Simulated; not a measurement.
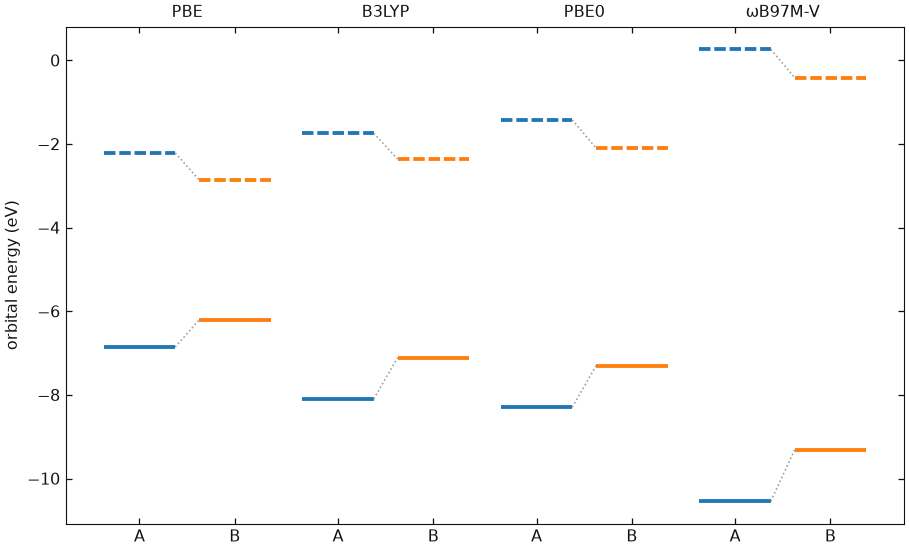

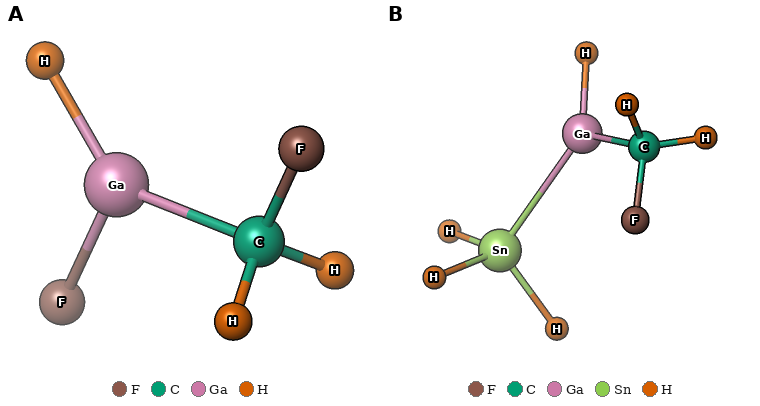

One change: A, CH₃F₂Ga (SMILES F[CH2][GaH][F]), becomes B, CH₆FGaSn (SMILES F[CH2][GaH][SnH3]). F on Ga is replaced by SnH₃. HOMO (solid) and LUMO (dashed) computed in def2-TZVPP at PBE0-D4/def2-TZVP geometries, both minima by their frequencies, gas phase. Empty levels above zero depend strongly on the basis.

What does the change do to HOMO and LUMO?

Answer. PBE: the HOMO rises by 0.65 eV, the LUMO falls by 0.64 eV, and the separation goes from 4.64 to 3.35 eV. B3LYP: the HOMO rises by 0.99 eV, the LUMO falls by 0.62 eV, and the separation goes from 6.35 to 4.75 eV. PBE0: the HOMO rises by 1.00 eV, the LUMO falls by 0.68 eV, and the separation goes from 6.87 to 5.20 eV. ωB97M-V: the HOMO rises by 1.23 eV, the LUMO falls by 0.67 eV, and the separation goes from 10.80 to 8.90 eV.

Do the functionals agree on the effect?

Answer. They agree on the direction for both levels; the HOMO shift lies between 0.65 and 1.23 eV and the LUMO shift between −0.68 and −0.62 eV, while the separations themselves differ by up to 6.2 eV between functionals.

Note: core potentials past krypton; spin-orbit coupling is left out, and with Sn it can shift these values; one conformer of each flexible molecule.
